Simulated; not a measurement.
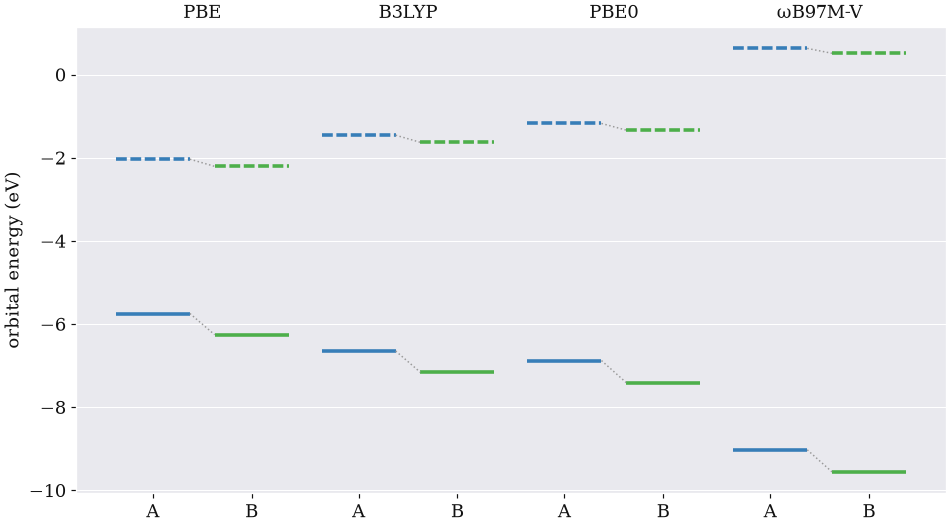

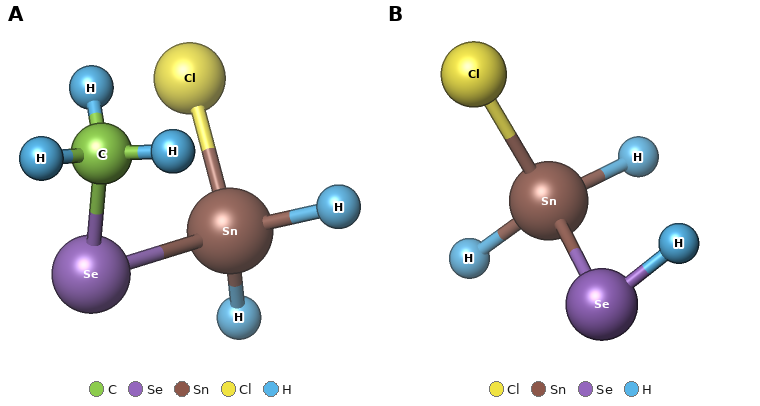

One change: A, CH₅ClSeSn (SMILES C[Se][SnH2][Cl]), becomes B, SnH₃SeCl (SMILES [Cl][SnH2][SeH]). CH₃ on Se is replaced by H. HOMO (solid) and LUMO (dashed) computed in def2-TZVPP at PBE0-D4/def2-TZVP geometries, both minima by their frequencies, gas phase. Empty levels above zero depend strongly on the basis.

### What does the change do to HOMO and LUMO?

PBE: the HOMO falls by 0.51 eV, the LUMO falls by 0.17 eV, and the separation goes from 3.71 to 4.05 eV. B3LYP: the HOMO falls by 0.51 eV, the LUMO falls by 0.17 eV, and the separation goes from 5.19 to 5.53 eV. PBE0: the HOMO falls by 0.53 eV, the LUMO falls by 0.16 eV, and the separation goes from 5.70 to 6.07 eV. ωB97M-V: the HOMO falls by 0.53 eV, the LUMO falls by 0.12 eV, and the separation goes from 9.66 to 10.07 eV.

### Do the functionals agree on the effect?

They agree on the direction for both levels; the HOMO shift lies between −0.53 and −0.51 eV and the LUMO shift between −0.17 and −0.12 eV, while the separations themselves differ by up to 6.0 eV between functionals.

Known limits of this run: core potentials past krypton; spin-orbit coupling is left out, and with Sn it can shift these values; one conformer of each flexible molecule.
